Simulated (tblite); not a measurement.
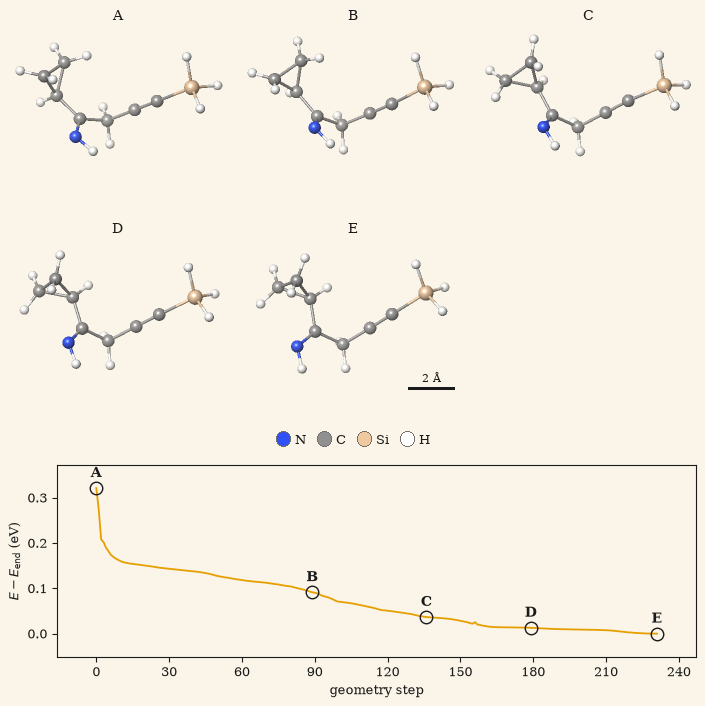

Frames of a relaxation of C₇H₁₁NSi, marked on the history of the run. The picture is a ball-and-stick view, seen at a tilt.

These are results of GFN2-xTB geometry optimisation, gas phase (tblite 0.8.0), not measurements. 

Describe the path.

The energy falls by 0.321 eV in 231 geometry steps. An H atom moves most after the best rigid fit: 2.62 Å. Largest moves by element: H 2.62 Å, C 1.29 Å, N 0.63 Å, Si 0.61 Å. Among the contacts that change: C–N 1.307 → 1.260 Å, H–Si 1.493 → 1.466 Å, C–Si 1.863 → 1.844 Å, C–C 1.507 → 1.522 Å. Bond angles that change, for instance: C–N–H 110.5° → 115.7°, C–C–C 119.0° → 114.9°, C–C–H 119.7° → 116.2°. Among other motions, torsion angles change about C–C by about 85°, C–C by about 50°. Cost: 1.6 s on 1 thread of Arm Neoverse V2, on a shared host. From step 0 to 89: H atoms move most (0.85 Å), energy −0.230 eV. From step 89 to 136: an H atom moves most (1.08 Å), energy −0.055 eV. From step 136 to 179: an H atom moves most (0.87 Å), energy −0.024 eV. From step 179 to 231: an H atom moves most (0.53 Å), energy −0.013 eV.
